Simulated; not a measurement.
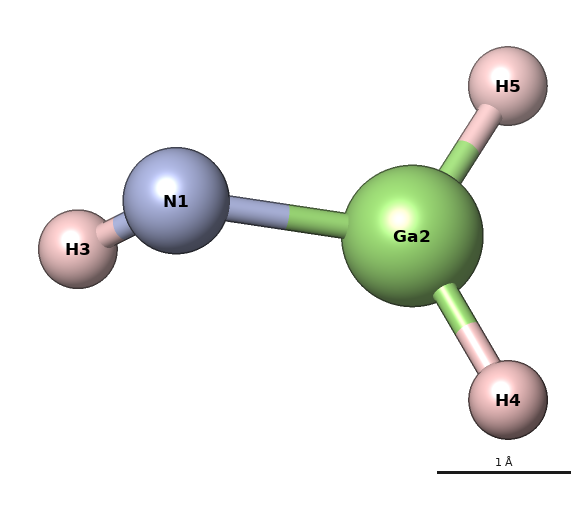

The view is orthographic, and the bar gives the scale. Charge 0, doublet. Computed geometry: PBE0-D4/def2-TZVP optimisation. No frequency run is at hand to confirm it as a minimum.

Reconstruct the coordinates (Å) as seen: x to the right, y up, z towards the viewer, origin at the mean of the atomic positions.

```xyz
5
GaH3N
N   -1.21   0.25   0.42
Ga   0.57  -0.01  -0.02
H   -1.95  -0.11  -0.18
H    1.29  -1.25   0.61
H    1.29   1.12  -0.83
```

The PBE0-D4/def2-TZVP relaxation behind this (5 atoms in its input) took 26 s of wall time on 2 threads of Arm Neoverse V1. The host was shared with other jobs. The program was a development build.
